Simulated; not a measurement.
# Calculations on CH7NO2Si

## 1. Relaxation

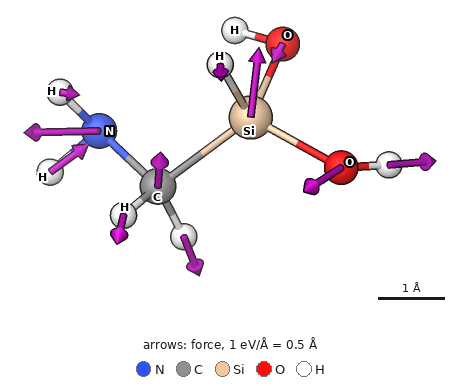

Starting geometry of CH7NO2Si with the computed forces as purple arrows. Style: ball-and-stick. Shown at a tilt.

The run was meant to prepare an end point of a later path (inversion) calculation, from a guessed geometry; whether the relaxed structure still is that end point isn't judged here.

These are results of an electronic-structure code, RKS r2SCAN/6-31G*, not measurements. Settings: no spin polarisation; force threshold 0.015 eV/Å; at most 40 steps.

### Is this structure relaxed? If not, where do the atoms go?

It isn't relaxed: the largest force vector, on the N atom, is 2.86 eV/Å. The final displacements have little in common with the starting forces (cosine between the two patterns 0.11). After 10 geometry steps the energy has fallen by 37.6 kJ/mol. Largest force component: 2.4 eV/Å at the start, 0.014 eV/Å at the end. The largest move after the best rigid fit is that of an H atom, 0.43 Å. By element the largest moves are H 0.43 Å, O 0.31 Å, Si 0.17 Å, N 0.15 Å, C 0.12 Å. Near-neighbour distances that change, for instance: C–H 1.053 → 1.100 Å, H–N 1.064 → 1.019 Å, C–N 1.444 → 1.486 Å, H–Si 1.526 → 1.485 Å. Bond angles that change, for instance: C–Si–O 110.6° → 101.8°, O–Si–O 104.7° → 112.7°, O–Si–H 106.9° → 113.5°. Among other motions, groups turn about O–Si by about 30°. The run took 46 s on 2 threads of Arm Neoverse V1, on a shared host, peak memory 0.17 GiB.

## 2. Relaxation

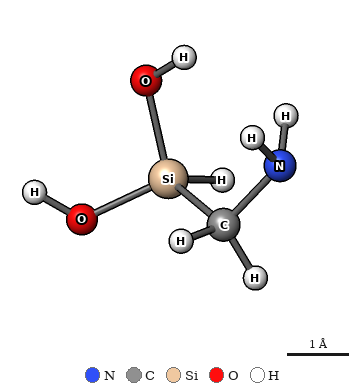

CH7NO2Si, before the relaxation. Style: ball-and-stick. Shown from a free direction.

The run was meant to prepare an end point of a later path (inversion) calculation, from a guessed geometry; whether the relaxed structure still is that end point isn't judged here.

Level of theory: RKS r2SCAN/6-31G*.

Input file:
```yaml
crystal:
  periodic: [false, false, false]
  atoms:
    - { symbol: "N", position_ang: [-0.5596, 1.5613, -0.4367] }
    - { symbol: C, position_ang: [-0.9434, 0.2857, 0.1212] }
    - { symbol: Si, position_ang: [0.596, -0.731, 0.4016] }
    - { symbol: O, position_ang: [0.4264, -2.3492, 0.538] }
    - { symbol: O, position_ang: [1.6877, -0.519, -0.8671] }
    - { symbol: H, position_ang: [0.45764, 1.71669, -0.4043] }
    - { symbol: H, position_ang: [-0.69648, 1.50794, -1.49098] }
    - { symbol: H, position_ang: [-1.4583, 0.4286, 1.0493] }
    - { symbol: H, position_ang: [-1.5739, -0.2302, -0.5456] }
    - { symbol: H, position_ang: [1.2966, -0.2589, 1.6725] }
    - { symbol: H, position_ang: [0.6663, -2.8717, -0.1949] }
    - { symbol: H, position_ang: [1.5567, 0.339, -1.2974] }
basis:
  gaussian: { orbitals: "6-31G*" }
hamiltonian:
  xc: r2scan
relax:
  f_tol: 0.015
  max_steps: 40
```

Command:
```bash
dft run input.yaml --threads 2 --pin off --max-ram 3072MiB --backend cpu --events-out ev --progress --plain --runs-dir out
```

### Predict the outcome.

The energy falls by 0.606 eV in 20 accepted moves (23 points after the start). The largest force component goes from 2.8 to 0.014 eV/Å. The line search rejected the trial steps at points 6, 14, 19 of the run, counted from 0. The atom that moves furthest after the best rigid fit is H12 (1.24 Å). Largest moves by element: H 1.24 Å, O 0.51 Å, N 0.29 Å, Si 0.25 Å, C 0.13 Å. Some distances before and after: C2–H9 1.053 → 1.100 Å, N1–H7 1.064 → 1.021 Å, N1–C2 1.444 → 1.483 Å, Si3–H10 1.526 → 1.489 Å. Bond angles that change, for instance: O4–Si3–O5 104.7° → 113.1°, C2–Si3–O5 110.6° → 102.5°, H6–N1–H7 99.5° → 105.3°. Among other motions, groups turn about Si3–O5 by about 140°, N1–C2 by about 50°, Si3–O4 by about 45°.

Step by step:

| step | E − E(0), eV | largest force component, eV/Å | note |
| --- | --- | --- | --- |
| 0 | 0.0000 | 2.8339 |  |
| 1 | -0.2906 | 1.0383 |  |
| 2 | -0.3609 | 0.7028 |  |
| 3 | -0.3912 | 0.4206 |  |
| 4 | -0.4167 | 0.5223 |  |
| 5 | -0.4404 | 0.1478 |  |
| 6 | -0.4358 | 0.2552 | rejected |
| 7 | -0.4445 | 0.0548 |  |
| 8 | -0.4489 | 0.4153 |  |
| 9 | -0.4529 | 0.1155 |  |
| 10 | -0.4551 | 0.0995 |  |
| 11 | -0.4582 | 0.3416 |  |
| 12 | -0.4606 | 0.5270 |  |
| 13 | -0.4866 | 0.3397 |  |
| 14 | -0.4198 | 0.7341 | rejected |
| 15 | -0.5073 | 0.4978 |  |
| 16 | -0.5387 | 0.3415 |  |
| 17 | -0.5719 | 0.3559 |  |
| 18 | -0.5810 | 0.5082 |  |
| 19 | -0.5771 | 0.4748 | rejected |
| 20 | -0.6020 | 0.1379 |  |
| 21 | -0.6048 | 0.1533 |  |
| 22 | -0.6050 | 0.2032 |  |
| 23 | -0.6055 | 0.0141 |  |

The structure at the end:

```xyz
12

N    -0.8370    1.6259   -0.3973
C    -0.9480    0.2054    0.0151
Si    0.7257   -0.6241    0.2119
O     0.6902   -2.2257    0.6646
O     1.4274   -0.3828   -1.2818
H    -0.3215    2.1385    0.3192
H    -0.2530    1.6695   -1.2331
H    -1.5291    0.1614    0.9462
H    -1.5598   -0.3137   -0.7378
H     1.5289    0.0205    1.2875
H     0.1625   -2.8038    0.0955
H     2.3693   -0.5917   -1.3443
```

After the run, drawn alike:

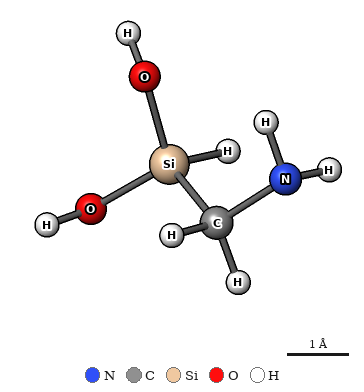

## 3. Path

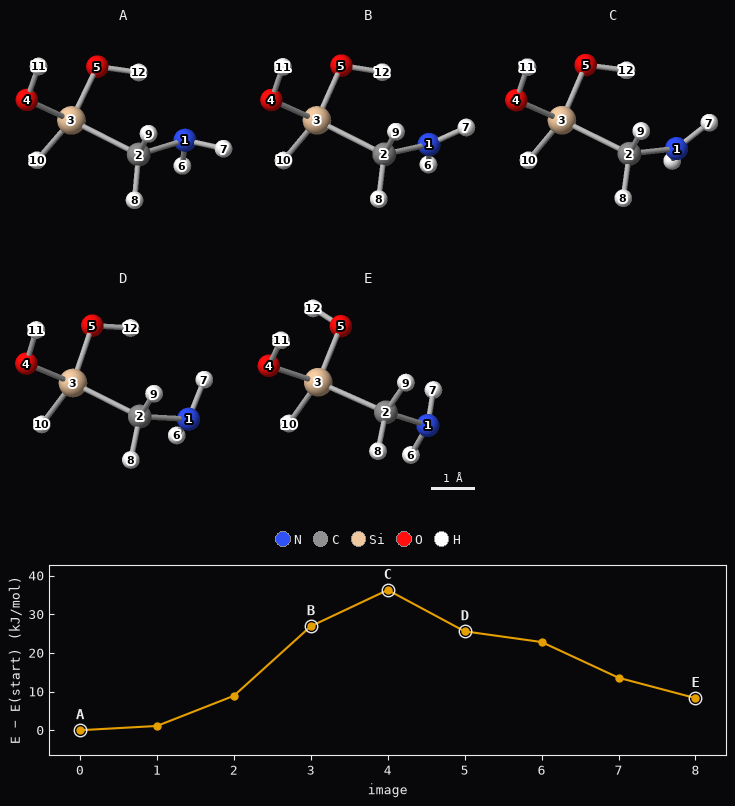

A nudged-elastic-band calculation for CH7NO2Si. Images are numbered from 0 (start) to 8 (end). Frames A to E are images 0, 3, 4, 5, 8. Style: ball-and-stick. Shown from a free direction.

The calculation used an electronic-structure code, RKS r2SCAN/6-31G*. Settings: 7 movable images; climbing image; force threshold 0.03 eV/Å; iteration limit 60; starting path through a guess of the saddle point.

Question: What happens along the path, and what is the barrier?

Answer: The motion is an umbrella inversion at N1. No bond forms or breaks between the ends. Among the angles between lasting bonds that change up to the highest image: C2–N1–H6 109.3° → 120.4°, H6–N1–H7 105.7° → 116.5°. The energy climbs by 36.3 kJ/mol to image 4 and then falls by 28.0 kJ/mol, so the end point sits at +8.3 kJ/mol. The band converged in 30 iterations. The largest component of the band force went from 64 to 0.021 eV/Å. The climbing image converged on the top of the path. Its vibrational analysis gives one imaginary mode (641i cm⁻¹), as a transition state must have.
